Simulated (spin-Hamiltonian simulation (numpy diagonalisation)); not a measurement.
# A nitrogen-centred radical: spin levels against field

Levels of a spin Hamiltonian for a nitrogen-centred radical with the field along z. Spin S = 1/2; g = 2.0082, 2.0053 and 2.0022 along x, y and z; A(¹⁴N) = 13.5, 15.3 and 86.5 MHz along x, y and z.

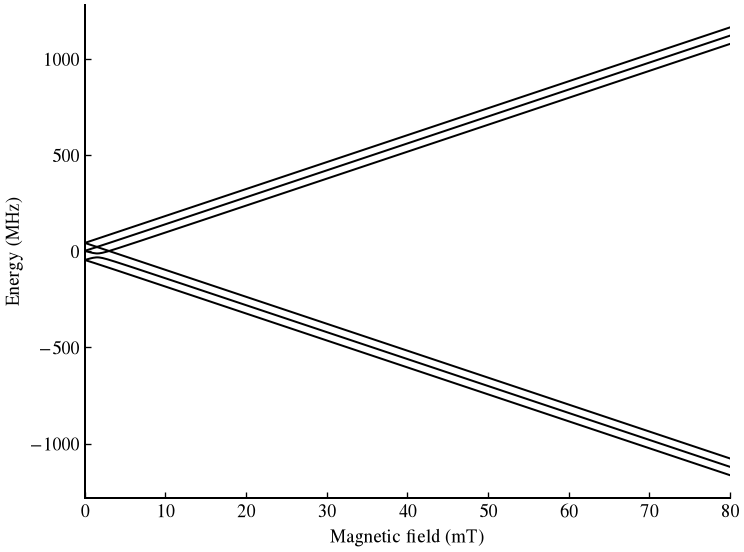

The diagram has 6 levels: 2S + 1 = 2 for the electron spin times 2I + 1 = 3 for the ¹⁴N nucleus. At zero field they fall into three groups between 0 and 88.8 MHz above the lowest. The splitting comes from the hyperfine coupling alone. Towards strong fields the slopes approach ±g μ_B/2h = ±14.0 GHz/T. Within each bundle neighbouring levels end up about |A|/2 = 43.2 MHz apart, with A the hyperfine coupling along z.

Values given without a source come from calculations.
